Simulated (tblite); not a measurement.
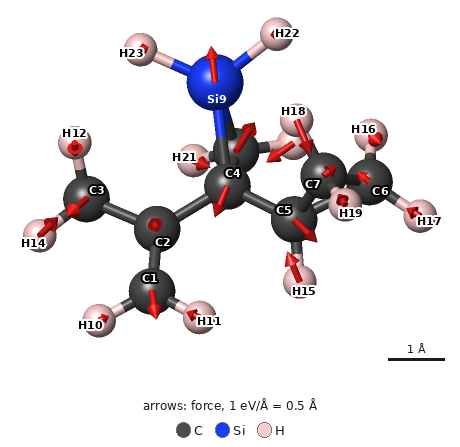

Starting geometry of C$_{8}$H$_{14}$Si with the computed forces as red arrows. The picture is a ball-and-stick view, seen at a tilt.

Level of theory: GFN2-xTB geometry optimisation, gas phase (tblite). 

Is this structure relaxed? If not, where do the atoms go?

Answer. It isn't relaxed: the largest force vector, on a C atom, is 1.74 eV/Å. The final displacements have little in common with the starting forces (cosine between the two patterns 0.16). The largest move after the best rigid fit is that of an H atom, 0.97 Å. Largest moves by element: H 0.97 Å, C 0.59 Å, Si 0.16 Å. Near-neighbour distances that change, for instance: C–Si 1.873 → 1.917 Å, C–H 1.129 → 1.087 Å, C–C 1.518 → 1.542 Å, C–C 1.522 → 1.497 Å. Bond angles that change, for instance: Si–C–H 111.6° → 119.0°, C–C–C 115.2° → 122.0°, H–C–H 113.8° → 108.1°. Among other motions, torsion angles change about C–C by about 25°. Over 148 geometry steps the energy falls by 0.673 eV. The run took 2.5 s on 1 thread of Arm Neoverse N1, with other jobs on the host.
